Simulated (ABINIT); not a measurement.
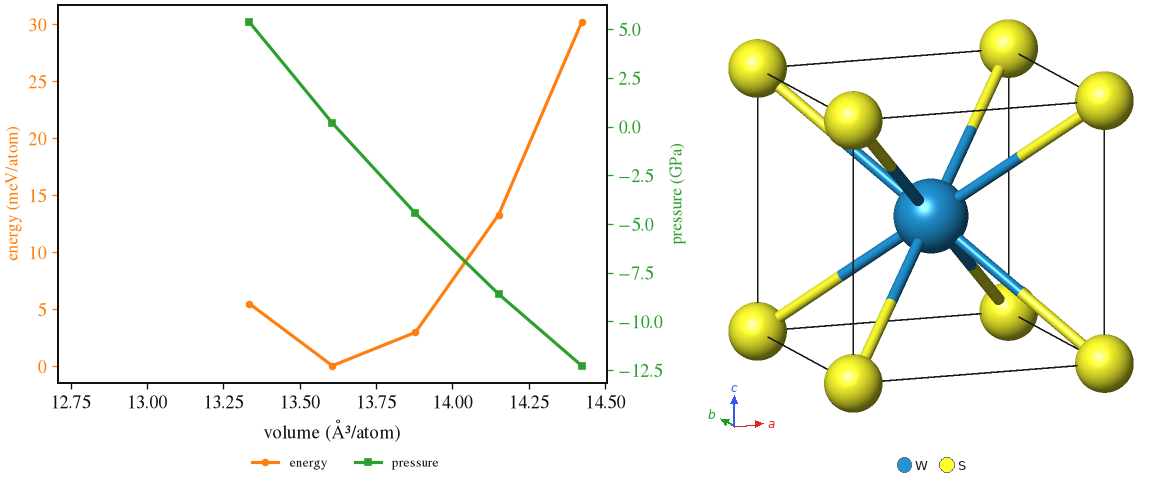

Plotted: energy and pressure against volume for WS, space group Pm-3m (No. 221) (cell built by us, not taken from a database). The conventional cell is drawn beside the plot.

Structure:
```
CELL_PARAMETERS angstrom
3.00789 0.00000 0.00000
0.00000 3.00789 0.00000
0.00000 0.00000 3.00789
ATOMIC_POSITIONS crystal
W 0.50000 0.50000 0.50000
S 0.00000 0.00000 0.00000
```

Computed with ABINIT 10.8.3: plane-wave DFT, no spin polarisation; energies at scaled volumes of the given cell, shape and fractions fixed, counted from the fit's minimum, third-order Birch-Murnaghan fit. Level: PBE.

k mesh 9×9×9; occupations Fermi–Dirac; smearing width 0.05 eV; potentials JTH PAW PBE v2.0; wave cutoff 544.2 eV; program settings ecut fine grid 1088.46 eV.

The points at volume 12.79 Å³/atom and 13.06 Å³/atom are left out of the plot. What values does the calculation give there?

```tsv
volume (Å³/atom)	energy (meV/atom)	pressure (GPa)
12.79	45.65	17.66
13.06	20.39	11.18
```

Caveats: pressures at fixed basis lie under the slope of the energies.

Timing: the PBE equation of state behind this (2 atoms in its input) took 70 s of wall time on one thread of Arm Neoverse V1. The command was `abinit run.abi > log 2>&1`. The host was shared with other jobs.
